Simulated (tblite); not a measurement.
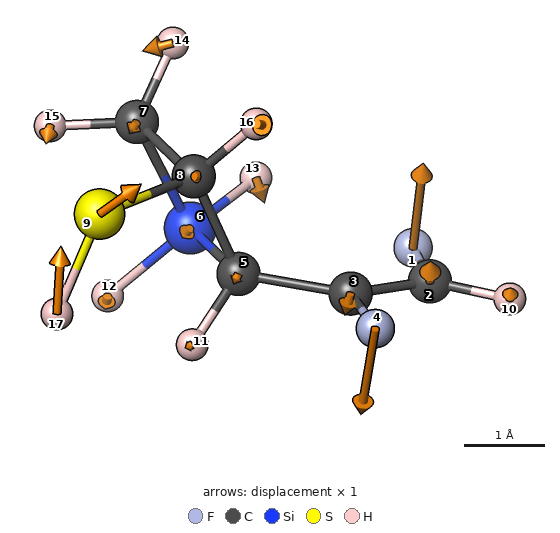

A relaxation of C5H8F2SSi. The starting structure is drawn; orange arrows show the displacements, at their true length. The two geometries are superimposed by the best rigid fit.

A ball-and-stick model, seen from a free direction.

Level of theory: GFN2-xTB geometry optimisation, gas phase in tblite 0.8.0. 

What did the optimiser do to the structure, and how much energy did it gain?

Answer. The largest move after the best rigid fit is that of F1, 1.56 Å. By element the largest moves are F 1.56 Å, H 0.91 Å, S 0.72 Å, C 0.44 Å, Si 0.25 Å. Among the contacts that change: C5–Si6 1.791 → 1.940 Å, S9–H17 1.413 → 1.334 Å, C7–C8 1.495 → 1.536 Å, C3–F4 1.395 → 1.354 Å. Bond angles that change, for instance: C8–S9–H17 108.7° → 95.9°, C5–Si6–H13 123.6° → 113.9°, H14–C7–H15 116.1° → 107.3°. Groups turn about C3–C5 by about 55°, C8–S9 by about 30°. The energy falls by 1.103 eV in 151 geometry steps.

The GFN2-xTB geometry optimisation behind this (17 atoms in its input) needed 2.3 s on one thread of Arm Neoverse N1, with a peak memory of 0.18 GiB. The host was shared with other jobs, which can slow a run.
